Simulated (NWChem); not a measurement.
## SiH₃F (charge +1): single-point calculation

SiH₃F, charge +1, multiplicity 2, computed with CCSD/3-21G, UHF (NWChem 7.3.0).

The run did not end well. The geometry is that of the parent species in another charge or spin state. The geometry comes from this level: PBE0-D4/def2-TZVP.

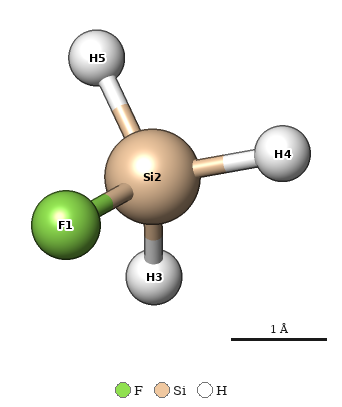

*The input geometry (ball-and-stick view, seen at a tilt; atoms are numbered from 1 in the order of the input).*

Bond lengths as drawn: F–Si 1.60 Å and H–Si 1.48 Å.

## Input
```
start job
title "FH3Si"
memory 2200 mb
charge 1

geometry units angstrom noautosym nocenter noautoz
  F     -1.274600     0.162800     0.858000
  Si     0.043300    -0.019300    -0.030700
  H     -0.367800    -0.192600    -1.443700
  H      0.768600    -1.217900     0.451600
  H      0.880500     1.193400     0.123400
end

basis spherical bse
  * library 3-21G
end

scf
  doublet
  uhf
  thresh 1e-08
  maxiter 80
  print low
end

tce
  scf
  ccsd
  freeze core 6
  maxiter 60
end

task tce energy
```

Command:
```bash
nwchem job.nw > job.out
```

## The program's output
```
Northwest Computational Chemistry Package (NWChem) 7.3.0
             --------------------------------------------------------

           Job information
           ---------------

    nwchem branch   = 7.3.0
    use scalapack   = T
    input           = job.nw
    prefix          = job.
    data base       = ./job.db
    status          = startup
    nproc           =        1

           Memory information
           ------------------

    heap     =     72089594 doubles =      550.0 Mbytes
    stack    =     72089599 doubles =      550.0 Mbytes
    global   =    144179200 doubles =     1100.0 Mbytes (distinct from heap & stack)
    total    =    288358393 doubles =     2200.0 Mbytes
    verify   = yes
    hardfail = no

           Directory information
           ---------------------

  0 permanent = .
  0 scratch   = .

                                NWChem Input Module
                                -------------------

                                       FH3Si
                                       -----

 Scaling coordinates for geometry "geometry" by  1.889725989
 (inverse scale =  0.529177249)

                             Geometry "geometry" -> ""
                             -------------------------

 Output coordinates in angstroms (scale by  1.889725989 to convert to a.u.)

  No.       Tag          Charge          X              Y              Z
 ---- ---------------- ---------- -------------- -------------- --------------
    1 F                    9.0000    -1.27460000     0.16280000     0.85800000
    2 Si                  14.0000     0.04330000    -0.01930000    -0.03070000
    3 H                    1.0000    -0.36780000    -0.19260000    -1.44370000
    4 H                    1.0000     0.76860000    -1.21790000     0.45160000
    5 H                    1.0000     0.88050000     1.19340000     0.12340000

      Atomic Mass
      -----------

      F                 18.998400
      Si                27.976930
      H                  1.007825

 Effective nuclear repulsion energy (a.u.)      63.0428117906

            Nuclear Dipole moment (a.u.)
            ----------------------------
        X                 Y               Z
 ---------------- ---------------- ----------------
   -18.1109449020     1.8479630442    12.1386548876

            XYZ format geometry
            -------------------
     5
 geometry
 F                    -1.27460000     0.16280000     0.85800000
 Si                    0.04330000    -0.01930000    -0.03070000
 H                    -0.36780000    -0.19260000    -1.44370000
 H                     0.76860000    -1.21790000     0.45160000
 H                     0.88050000     1.19340000     0.12340000

 ==============================================================================
                                internuclear distances
 ------------------------------------------------------------------------------
       center one      |      center two      | atomic units |  angstroms
 ------------------------------------------------------------------------------
    2 Si               |   1 F                |     3.02345  |     1.59994
    3 H                |   2 Si               |     2.80012  |     1.48176
    4 H                |   2 Si               |     2.79993  |     1.48166
    5 H                |   2 Si               |     2.79992  |     1.48165
 ------------------------------------------------------------------------------
                         number of included internuclear distances:          4
 ==============================================================================

 ==============================================================================
                                 internuclear angles
 ------------------------------------------------------------------------------
        center 1       |       center 2       |       center 3       |  degrees
 ------------------------------------------------------------------------------
    1 F                |   2 Si               |   3 H                |   108.33
    1 F                |   2 Si               |   4 H                |   108.33
    1 F                |   2 Si               |   5 H                |   108.33
    3 H                |   2 Si               |   4 H                |   110.59
    3 H                |   2 Si               |   5 H                |   110.59
    4 H                |   2 Si               |   5 H                |   110.59
 ------------------------------------------------------------------------------
                            number of included internuclear angles:          6
 ==============================================================================

 Summary of "ao basis" -> "" (spherical)
 ------------------------------------------------------------------------------
       Tag                 Description            Shells   Functions and Types
 ---------------- ------------------------------  ------  ---------------------
 *                           3-21G                    on all atoms

                      Basis "ao basis" -> "ao basis" (spherical)
                      -----
  [basis functions not shown]

 Summary of "ao basis" -> "ao basis" (spherical)
 ------------------------------------------------------------------------------
       Tag                 Description            Shells   Functions and Types
 ---------------- ------------------------------  ------  ---------------------
 F                           3-21G                   5        9   3s2p
 Si                          3-21G                   7       13   4s3p
 H                           3-21G                   2        2   2s

                                 NWChem SCF Module
                                 -----------------

                                       FH3Si

  ao basis        = "ao basis"
  functions       =    28
  atoms           =     5
  alpha electrons =    13
  beta  electrons =    12
  charge          =   1.00
  wavefunction    = UHF
  input vectors   = atomic
  output vectors  = ./job.movecs
  use symmetry    = F
  symmetry adapt  = F

 Forming initial guess at       0.0s

 Starting SCF solution at       0.0s

  ga_iter_lsolve: convergence stagnant ... aborting solve
  ga_iter_lsolve: convergence stagnant ... aborting solve

       Final UHF  results
       ------------------

         Total SCF energy =   -387.615384096549
      One electron energy =   -657.239599356415
      Two electron energy =    206.581403469258
 Nuclear repulsion energy =     63.042811790608

                       Sz =      0.5000
                 Sz(Sz+1) =      0.7500
                      S^2 =      0.7735

        Time for solution =      3.2s

                   NWChem Extensible Many-Electron Theory Module
                   ---------------------------------------------

              ======================================================
                   This portion of the program was automatically
                  generated by a Tensor Contraction Engine (TCE).
                  The development of this portion of the program
                 and TCE was supported by US Department of Energy,
                Office of Science, Office of Basic Energy Science.
                      TCE is a product of Battelle and PNNL.
              ======================================================

                                       FH3Si

            General Information
            -------------------
      Number of processors :     1
         Wavefunction type : Unrestricted Hartree-Fock
          No. of electrons :    25
           Alpha electrons :    13
            Beta electrons :    12
           No. of orbitals :    56
            Alpha orbitals :    28
             Beta orbitals :    28
        Alpha frozen cores :     6
         Beta frozen cores :     6
     Alpha frozen virtuals :     0
      Beta frozen virtuals :     0
         Spin multiplicity : doublet
    Number of AO functions :    28
       Number of AO shells :    18
        Use of symmetry is : off
      Symmetry adaption is : off
         Schwarz screening : 0.10D-09

          Correlation Information
          -----------------------
          Calculation type : Coupled-cluster singles & doubles
   Perturbative correction : none
            Max iterations :       60
        Residual threshold : 0.10D-06
     T(0) DIIS level shift : 0.00D+00
     L(0) DIIS level shift : 0.00D+00
     T(1) DIIS level shift : 0.00D+00
     L(1) DIIS level shift : 0.00D+00
     T(R) DIIS level shift : 0.00D+00
     T(I) DIIS level shift : 0.00D+00
   CC-T/L Amplitude update :  5-th order DIIS
                I/O scheme : Global Array Library
        L-threshold :  0.10D-06
        EOM-threshold :  0.10D-06
 no EOMCCSD initial starts read in
 TCE RESTART OPTIONS
 READ_INT:   F
 WRITE_INT:  F
 READ_TA:    F
 WRITE_TA:   F
 READ_XA:    F
 WRITE_XA:   F
 READ_IN3:   F
 WRITE_IN3:  F
 SLICE:      F
 D4D5:       F
 quantumc:   F
 qrotation:  F
 pwtce:      F
 qducc:      F
 nacto:                         0
 nrotv:                         0
 nrot:                          0

            Memory Information
            ------------------
          Available GA space size is     144177632 doubles
          Available MA space size is     144177260 doubles

 Maximum block size        32 doubles

 tile_dim =     16

 Block   Spin    Irrep     Size     Offset   Alpha
 -------------------------------------------------
   1    alpha     a      7 doubles       0       1
   2    beta      a      6 doubles       7       2
   3    alpha     a     15 doubles      13       3
   4    beta      a     16 doubles      28       4

 Global array virtual files algorithm will be used

 Parallel file system coherency ......... OK

 Fock matrix recomputed
 1-e file size   =              968
 1-e file name   = ./job.f1

 tce_ao2e: fast2e=1
 half-transformed integrals in memory

 2-e (intermediate) file size =          980784
 2-e (intermediate) file name = ./job.v2i

 tce_mo2e: fast2e=1
 2-e integrals stored in memory

 2-e file size   =           528441
 2-e file name   = ./job.v2
 T1-number-of-tasks                    2

 t1 file size   =              201
 t1 file name   = ./job.t1
 t1 file handle =       -998
 T2-number-of-boxes                    3

 t2 file size   =            30321
 t2 file name   = ./job.t2
 t2 file handle =       -995
CCSD iterations
 ---------------------------------------------------------
 Iter          Residuum       Correlation     Cpu    Wall
 ---------------------------------------------------------
NEW TASK SCHEDULING
CCSD_T1_NTS --- OK
CCSD_T2_NTS --- OK
    1   0.1296673795177  -0.1795937120363     0.0     0.0
    2   0.0428512805123  -0.1863217533757     0.0     0.0
    3   0.0210343370362  -0.1924720292147     0.0     0.0
    4   0.0138080886759  -0.1942568523267     0.0     0.0
    5   0.0097154436975  -0.1955239803251     0.0     0.0
 MICROCYCLE DIIS UPDATE:                    5                    5
    6   0.0045525435333  -0.1972329599296     0.0     0.0
    7   0.0035377439873  -0.1973978739356     0.0     0.0
    8   0.0023861940348  -0.1974971551877     0.0     0.0
    9   0.0020710987557  -0.1975131667130     0.0     0.0
   10   0.0015961703045  -0.1975828237934     0.0     0.0
 MICROCYCLE DIIS UPDATE:                   10                    5
   11   0.0004068618496  -0.1977865073757     0.0     0.0
   12   0.0001895098322  -0.1978224649195     0.0     0.0
   13   0.0001067984632  -0.1978416154389     0.0     0.0
   14   0.0000683813553  -0.1978479246981     0.0     0.0
   15   0.0000447424818  -0.1978531913730     0.0     0.0
 MICROCYCLE DIIS UPDATE:                   15                    5
   16   0.0000209047887  -0.1978591941550     0.0     0.0
   17   0.0000173250846  -0.1978597324562     0.0     0.0
   18   0.0000132405702  -0.1978601910440     0.0     0.0
   19   0.0000113384749  -0.1978604352581     0.0     0.0
   20   0.0000094329404  -0.1978607456109     0.0     0.0
 MICROCYCLE DIIS UPDATE:                   20                    5
   21   0.0000043787364  -0.1978618929402     0.0     0.0
   22   0.0000041646514  -0.1978619910204     0.0     0.0
   23   0.0000041052246  -0.1978620429914     0.0     0.0
   24   0.0000040741476  -0.1978620534223     0.0     0.0
   25   0.0000040492963  -0.1978620653885     0.0     0.0
 MICROCYCLE DIIS UPDATE:                   25                    5
   26   0.0000037793017  -0.1978620529724     0.0     0.0
   27   0.0000035569311  -0.1978620785269     0.0     0.0
   28   0.0000035076278  -0.1978620927018     0.0     0.0
   29   0.0000034781276  -0.1978620844979     0.0     0.0
   30   0.0000034560952  -0.1978620864424     0.0     0.0
 MICROCYCLE DIIS UPDATE:                   30                    5
   31   0.0000032939445  -0.1978620214308     0.0     0.0
   32   0.0000031884858  -0.1978620521325     0.0     0.0
   33   0.0000031503975  -0.1978620717297     0.0     0.0
   34   0.0000031253701  -0.1978620694797     0.0     0.0
   35   0.0000031047979  -0.1978620734315     0.0     0.0
 MICROCYCLE DIIS UPDATE:                   35                    5
   36   0.0000029326302  -0.1978620489315     0.0     0.0
   37   0.0000028226225  -0.1978620720141     0.0     0.0
   38   0.0000027848763  -0.1978620844603     0.0     0.0
   39   0.0000027605103  -0.1978620827863     0.0     0.0
   40   0.0000027409968  -0.1978620852874     0.0     0.0
 MICROCYCLE DIIS UPDATE:                   40                    5
   41   0.0000026128163  -0.1978620591371     0.0     0.0
   42   0.0000025443004  -0.1978620691530     0.0     0.0
   43   0.0000025165497  -0.1978620787885     0.0     0.0
   44   0.0000024962134  -0.1978620746382     0.0     0.0
   45   0.0000024794345  -0.1978620762162     0.0     0.0
 MICROCYCLE DIIS UPDATE:                   45                    5
   46   0.0000023655419  -0.1978620464879     0.0     0.0
   47   0.0000023193673  -0.1978620754358     0.0     0.0
   48   0.0000022944589  -0.1978620779592     0.0     0.0
   49   0.0000022767041  -0.1978620828988     0.0     0.0
   50   0.0000022612287  -0.1978620819132     0.0     0.0
 MICROCYCLE DIIS UPDATE:                   50                    5
   51   0.0000021571959  -0.1978620715372     0.0     0.0
   52   0.0000021027596  -0.1978620768333     0.0     0.0
   53   0.0000020794495  -0.1978620833649     0.0     0.0
   54   0.0000020632100  -0.1978620789020     0.0     0.0
   55   0.0000020488493  -0.1978620796974     0.0     0.0
 MICROCYCLE DIIS UPDATE:                   55                    5
   56   0.0000019647099  -0.1978620451577     0.0     0.0
   57   0.0000019303144  -0.1978620729012     0.0     0.0
   58   0.0000019032351  -0.1978620755099     0.0     0.0
   59   0.0000018946244  -0.1978620803944     0.0     0.0
   60   0.0000018752440  -0.1978620807544     0.0     0.0
 MICROCYCLE DIIS UPDATE:                   60                    5
  0 ga offset                   0 size_xx_perproc                 201mx    1
 WRITE TENSOR
  filename: ./job.t1amp.000000
  unit nr:       79
  file size:            201
  rec_mem (KB):     2048
  rec_size:         262144
  number of tasks:            1
  0 ga offset                   0 size_xx_perproc               30321mx    1
 WRITE TENSOR
  filename: ./job.t2amp.000000
  unit nr:       80
  file size:          30321
  rec_mem (KB):     2048
  rec_size:         262144
  number of tasks:            1
 ------------------------------------------------------------------------
 ccsd_energy_loc: maxiter exceeded                  61
 ------------------------------------------------------------------------
 ------------------------------------------------------------------------
  current input line :
    33: task tce energy
 ------------------------------------------------------------------------
 ------------------------------------------------------------------------
 This type of error is most commonly associated with calculations not reaching convergence criteria
 ------------------------------------------------------------------------

0:ccsd_energy_loc: maxiter exceeded:Received an Error in Communication
  Errorcode: 61
```

## What the run reported

- outcome: not converged
- basis functions: 28
- hardware: 1 thread of Intel Xeon @ 2.60GHz (Ice Lake), 24 GiB of memory available, shared host
- wall time: 4.8 s
- peak memory: 0.11 GiB

## Diagnosis

The run did not converge. Its last values are not results. Notes on the run: ccsd_energy_loc: maxiter exceeded.
